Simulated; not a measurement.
# Thickness series of a Ag/MgO/Au junction, part 6 of 6

How fast does the current through Ag/MgO/Au fall with each added layer? The lower electrode is Ag fcc(001), the upper one Au fcc(001); the barrier is MgO rock salt(001) (non-polar). In the first transport cell, after relaxation, the nearest pair of electrode and barrier is Ag–O at 2.54 Å, along the normal, at the lower face and Au–Mg at 3.16 Å, along the normal, at the upper one. All share a net of side 3.005 Å, which strains the lower electrode by +2.4 %, the upper one by +2.2 % and the barrier by +0.0 %, against typed lattice constants near PBE's. The first steps treat the bulk electrodes alone.

PBE DFT, plane waves, PAW files (the session's first sound run).

So far, transmission at the Fermi level (a spin, zone mean): step 5 (transmission over a wide range of energy) 5.8e-4; step 6 (conductance on a fine mesh, atomic planes in the barrier 2, gap between the …) 0.0167; step 7 (conductance on a fine mesh, atomic planes in the barrier 3, gap between the …) 0.00298; step 8 (conductance, 24 atoms) 5.8e-4; step 12 (conductance, atomic planes in the barrier 9, gap between the electrodes 22.84 Å) 3.7e-7.

## (14) Side by side

Times are for 4 threads of AMD EPYC 7R43, shared host. The series side by side:

| no. | gap between the electrodes (Å) | junction conductance (S/m²) | resistance-area product beyond the leads (Ω um²) | time | memory (GiB) |
| --- | --- | --- | --- | --- | --- |
| 1 | 7.89 | 1.43e13 | 0.06882 | 2.1 min | 2.8 |
| 2 | 10.03 | 2.56e12 | 0.3892 | 2.3 min | 3.1 |
| 3 | 12.16 | 4.97e11 | 2.009 | 2.6 min | 3.3 |
| 4 | 14.3 | 1.06e11 | 9.443 | 2.8 min | 3.5 |
| 5 | 16.43 | 2.37e10 | 42.12 | 2.8 min | 3.7 |
| 6 | 18.57 | 5.52e9 | 181.1 | 3.2 min | 3.9 |
| 7 | 22.84 | 3.19e8 | 3132 | 3.9 min | 4.4 |
| 8 | 24.97 | 78485000 | 12741 | 4.2 min | 4.7 |

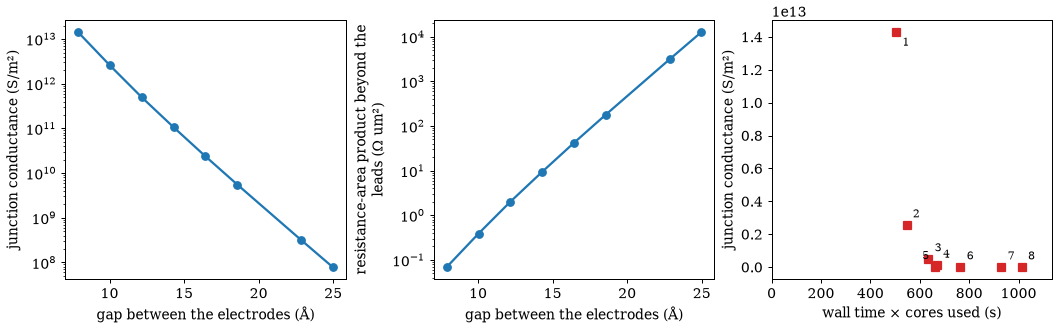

The series as plots; the last panel sets the first result against cost, with the runs numbered as in the table.

The runs together. The transmission, zone mean by energy, zero at the Fermi level:

| energy (eV) | 7.89 | 10.03 | 14.3 | 16.43 | 22.84 | 24.97 |
| --- | --- | --- | --- | --- | --- | --- |
| -0.260 | 0.0159 | 0.00290 | 1.3e-4 | 2.9e-5 | 4.5e-7 | 1.2e-7 |
| -0.223 | 0.0159 | 0.00290 | 1.2e-4 | 2.9e-5 | 4.3e-7 | 1.1e-7 |
| -0.185 | 0.0160 | 0.00290 | 1.2e-4 | 2.8e-5 | 4.2e-7 | 1.1e-7 |
| -0.147 | 0.0161 | 0.00291 | 1.2e-4 | 2.8e-5 | 4.1e-7 | 1.0e-7 |
| -0.110 | 0.0162 | 0.00292 | 1.2e-4 | 2.8e-5 | 3.9e-7 | 9.8e-8 |
| -0.072 | 0.0164 | 0.00294 | 1.2e-4 | 2.8e-5 | 3.8e-7 | 9.6e-8 |
| -0.035 | 0.0165 | 0.00296 | 1.2e-4 | 2.8e-5 | 3.8e-7 | 9.3e-8 |
| 0.003 | 0.0167 | 0.00298 | 1.2e-4 | 2.8e-5 | 3.7e-7 | 9.1e-8 |
| 0.040 | 0.0168 | 0.00301 | 1.2e-4 | 2.8e-5 | 3.7e-7 | 8.9e-8 |
| 0.077 | 0.0170 | 0.00305 | 1.2e-4 | 2.8e-5 | 3.6e-7 | 8.8e-8 |
| 0.115 | 0.0171 | 0.00308 | 1.3e-4 | 2.8e-5 | 3.6e-7 | 8.7e-8 |
| 0.152 | 0.0174 | 0.00312 | 1.3e-4 | 2.8e-5 | 3.6e-7 | 8.7e-8 |
| 0.190 | 0.0176 | 0.00317 | 1.3e-4 | 2.9e-5 | 3.6e-7 | 8.7e-8 |
| 0.228 | 0.0179 | 0.00322 | 1.3e-4 | 2.9e-5 | 3.6e-7 | 8.7e-8 |
| 0.265 | 0.0182 | 0.00328 | 1.3e-4 | 2.9e-5 | 3.7e-7 | 8.8e-8 |

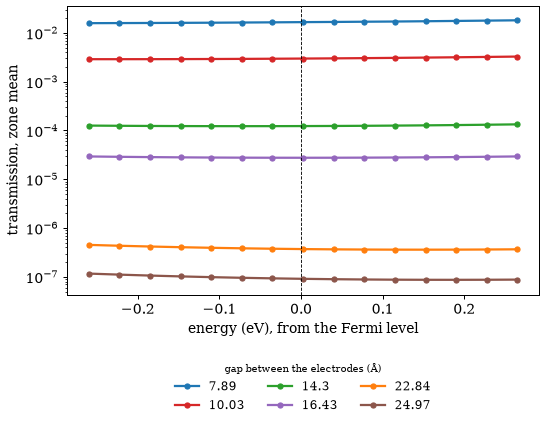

Transmission, zone mean against energy.

## (15) Decay with thickness

This step: Fit of the logarithm of the conductance against the barrier's thickness, from PBE DFT, plane waves, PAW files.

No new run: the logarithm is fitted against the thickness.

Numbers from this step:

| Quantity | Value |
| --- | --- |
| decay constant of the conductance | 0.7 Å⁻¹ |
| r.m.s. misfit of ln G | 0.14 |

From the end points alone, β = ln(1.43e+13 / 7.85e+07) / 17.08 Å = 12.11 / 17.08 Å = 0.71 Å⁻¹.

## (16) A check of the settings

This step: PBE DFT, plane waves, PAW files; ballistic transmission by layer matching between semi-infinite leads; changed: output.transmission.bias = [0.5].

System of this step: Ag/MgO/Au. The cell holds 24 atoms: 8 Ag, 4 O, 4 Mg and 8 Au. Cell: a = 3.005 Å, b = 3.005 Å, c = 54.039 Å, α = 90.0°, β = 90.0°, γ = 90.0°. Regions: left electrode, 8 atoms (8 Ag); barrier, 8 atoms (4 O and 4 Mg); right electrode, 8 atoms (8 Au). Vacuum lies along c.

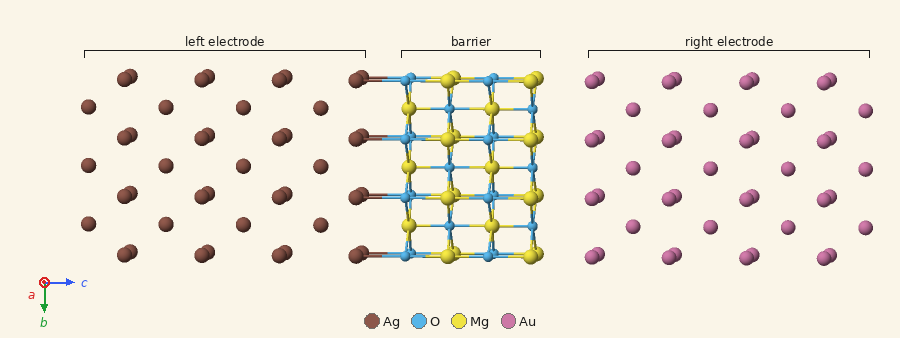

The cell of this step (silver brown, oxygen blue, magnesium yellow, gold pink). 1×3×1 cells are drawn. Some periodic images of atoms are drawn too.

The setting was drawn as a possible misstep, on purpose. Where the input is shown as a difference, that is against the step before, not the twin.

The input, input.yaml:

```yaml
crystal:
  lattice:
    - [3.005, 0.0, 0.0]
    - [0.0, 3.005, 0.0]
    - [0.0, 0.0, 54.0391975278]
  atoms:
    - { symbol: Ag, position: [0.5, 0.5, 0.1295356023] }
    - { symbol: Ag, position: [0.0, 0.0, 0.1664421132] }
    - { symbol: Ag, position: [0.5, 0.5, 0.2033486241] }
    - { symbol: Ag, position: [0.0, 0.0, 0.240255135] }
    - { symbol: Ag, position: [0.5, 0.5, 0.277161646] }
    - { symbol: Ag, position: [0.0, 0.0, 0.3140681569] }
    - { symbol: Ag, position: [0.5, 0.5, 0.3509746678] }
    - { symbol: Ag, position: [0.0, 0.0, 0.3872020533] }
    - { symbol: O, position: [0.0, 0.0, 0.434156913] }
    - { symbol: Mg, position: [0.5, 0.5, 0.4350703521] }
    - { symbol: O, position: [0.5, 0.5, 0.47367671] }
    - { symbol: Mg, position: [0.0, 0.0, 0.4747790907] }
    - { symbol: O, position: [0.0, 0.0, 0.5131851798] }
    - { symbol: Mg, position: [0.5, 0.5, 0.5142888303] }
    - { symbol: O, position: [0.5, 0.5, 0.552836151] }
    - { symbol: Mg, position: [0.0, 0.0, 0.5537676965] }
    - { symbol: Au, position: [0.0, 0.0, 0.6122627151] }
    - { symbol: Au, position: [0.5, 0.5, 0.6487102447] }
    - { symbol: Au, position: [0.0, 0.0, 0.6856692702] }
    - { symbol: Au, position: [0.5, 0.5, 0.7226282957] }
    - { symbol: Au, position: [0.0, 0.0, 0.7595873212] }
    - { symbol: Au, position: [0.5, 0.5, 0.7965463467] }
    - { symbol: Au, position: [0.0, 0.0, 0.8335053722] }
    - { symbol: Au, position: [0.5, 0.5, 0.8704643977] }
kpoints:
  mp_grid: { grid: [10, 10, 1] }
scf:
  occupations: { method: fermi_dirac, width: 0.1 }
  max_iter: 150
hamiltonian:
  xc: pbe
output:
  transmission:
    kmesh: [12, 12]
    e_range: [-4, 2]
    de: 0.1
    leads: [[3, 4], [20, 21]]
    bias: [0.5]
  dos: { projected: true, e_range: [-6, 5], de: 0.05 }
  write_potential: true
  write_density: true
  volumetric_format: npy
```

Started as:

```sh
> dft run input.yaml --threads 4 --pin off --max-ram 12288MiB --backend cpu --events-out ev --progress --plain --runs-dir out
```

Numbers of over 12 decimals in the logs are rounded to 6 here.

The log of the run:

```text
Error: YAML parse error: error: line 44 column 5: unknown field `bias`, expected one of leads, temperature, e_range, de, kmesh, mesh_tolerance, kpoints, reduced_basis
  --> <input>:44:5
   |
42 |     de: 0.1
43 |     leads: [[3, 4], [20, 21]]
44 |     bias: [0.5]
   |     ^ unknown field `bias`, expected one of leads, temperature, e_range, de, kmesh, mesh_tolerance, kpoints, reduced_basis
45 |   dos: { projected: true, e_range: [-6, 5], de: 0.05 }
46 |   write_potential: true
   |
```

Run time: 0.04 s. Hardware: 4 threads of AMD EPYC 7R43, shared host; peak memory 0.026 GiB.

The input was rejected at the start.

The program's message: “Error: YAML parse error: error: line 44 column 5: unknown field `bias`, expected one of leads, temperature, e_range, de, kmesh, mesh_tolerance, kpoints, reduced_basis”

The change that led to it: output.transmission.bias = [0.5].

## (17) What came out

| Quantity | Value |
| --- | --- |
| 1/G at 7.89 Å gap | 0.0700 Ω um² |
| 1/G at 25.0 Å gap | 12741 Ω um² |
| decay constant β | 0.7 Å⁻¹ |

**Reading.** A fit of ln G against d gives β = 0.7 Å⁻¹, and step by step the slopes are 0.80, 0.77, 0.72, 0.70, 0.68, 0.67 and 0.66 Å⁻¹. They differ by more than a fifth, so the fit is an average; how much of this is a real bend and how much error of the runs wasn't traced. At the Fermi level the layers of the barrier in the wide-window run (4 planes) hold from 0.0029 to 0.039 states an eV and atom. The program's largest error estimate on these conductances is 19 %, from the mesh across the current. No spin-orbit coupling, phonons, disorder or image charges enter; the interfaces are ordered, one cell wide and lattice-matched by strain. Semilocal gaps are too small, which can bring a band edge of the barrier nearer to the Fermi level than it is.

[Logs are printed without paths, hosts, clocks, repeated set-up lines and the standing remarks that a program may print on its own settings, such as how far it seeks lower states.]

[Hosts, paths, dates, database ids (printed as entryN), source tags and the programs' standing remarks are cut or masked in the printed files.]
